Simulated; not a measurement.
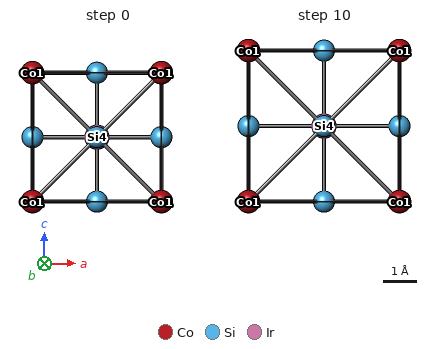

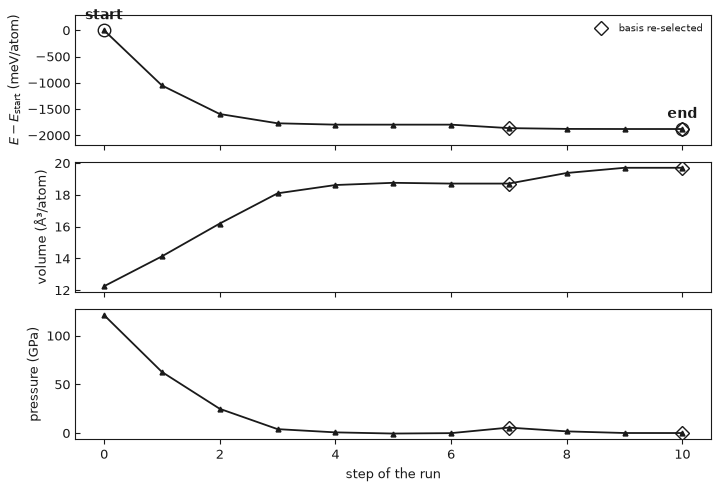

First and last geometry of a relaxation of solid CoSi3Ir (a generated structure, set up in Pm-3m) (coarse preliminary run), with the history of the run. Style: ball-and-stick. Shown: the cell of the calculation, along the b axis.

These are results of an electronic-structure code, DFT PBE, scalar-relativistic, plane waves, PAW, not measurements. (plane-wave cutoff 420 eV; k-point mesh 4 × 4 × 4; occupations gaussian; smearing width 0.1 eV; collinear spin; cell and atoms relaxed; force threshold 0.04 eV/Å; at most 70 steps)

**What do the curves and the structures tell?**

It converged. The atoms keep their places relative to the cell (all moves are under 0.005 Å). The volume changes by +60.8 %, with a = b = c 3.942 → 4.619 Å (+17.2 %). Near-neighbour distances that change, for instance: Co–Si 2.788 → 3.266 Å, Si–Si 2.788 → 3.266 Å, Ir–Si 1.971 → 2.310 Å. The space group stays Pm-3m (No. 221). The energy falls by 1879 meV per atom in 8 accepted moves (10 points after the start). All forces vanish by symmetry, so only the cell relaxes. The pressure goes from 121.20 to 0.11 GPa. The SCF was repeated twice at an unchanged geometry on a basis and grid sized afresh for the cell, which shifted the energy by 65.9 meV per atom at most. The program noted that the starting moments weren't kept. The run may lie on a higher electronic state than the lowest, so the end point isn't shown to be the ground-state structure. The run took 2.3 min on 1 thread of AMD EPYC (Zen 3), on a shared host, peak memory 0.46 GiB.

```csv
step,"E − E(0), meV/atom","pressure, GPa","volume, Å³/atom",note
0,0.00,121.20,12.254,
1,-1049.24,62.85,14.134,
2,-1592.90,25.00,16.198,
3,-1769.55,4.11,18.102,
4,-1795.24,0.79,18.624,
5,-1795.35,-0.42,18.764,
6,-1795.43,0.00,18.715,
7,-1861.32,5.70,18.715,"same geometry, new basis"
8,-1876.45,1.82,19.381,
9,-1878.26,0.14,19.709,
10,-1878.62,0.11,19.709,"same geometry, new basis"
```

Limits of the set-up: the k-point mesh may be coarse for a cell with partly filled bands.
